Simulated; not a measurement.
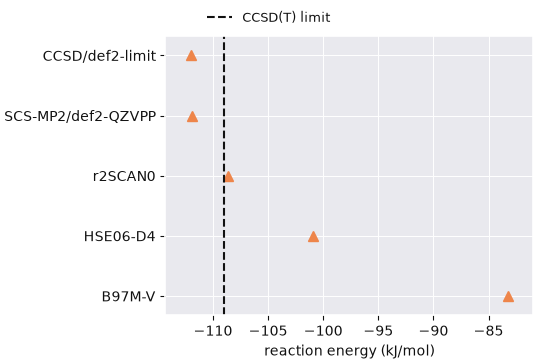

Electronic reaction energy of C₂H₆Mg (C[CH2][MgH]) + CH₅BrO₂Si (C[Si](O)(O)Br) → C₂H₅BrMg (C[CH2][Mg][Br]) + CH₆O₂Si (C[SiH](O)O) (SMILES in brackets) at several levels (functionals in def2-TZVPP unless a basis is named), isolated molecules at PBE0-D4 triple-zeta geometries, minima by their frequencies, no zero-point or thermal terms. The line is frozen-core CCSD(T) at the basis limit (MP2 extrapolated from triple and quadruple zeta, plus CCSD(T) less MP2 in a smaller set). No dispersion term is added to r2SCAN0. The distance of SCS-MP2/def2-QZVPP to the limit includes basis error.

Question: What range do the values span, the line included?

Answer: From −112.0 kJ/mol (CCSD/def2-limit) to −83.2 kJ/mol (B97M-V).

Question: Give the values.

Answer:
```csv
level,kJ/mol,less CCSD(T) limit
CCSD/def2-limit,−112.0,−3.1
SCS-MP2/def2-QZVPP,−111.9,−3.0
r2SCAN0,−108.7,0.3
HSE06-D4,−101.0,8.0
B97M-V,−83.2,25.7
CCSD(T) limit,−109.0,0.0
```

Caveats: no scalar relativity up to krypton; outer-core shells are correlated without core-valence functions, which makes the correlated values less sure; one conformer of each flexible molecule.
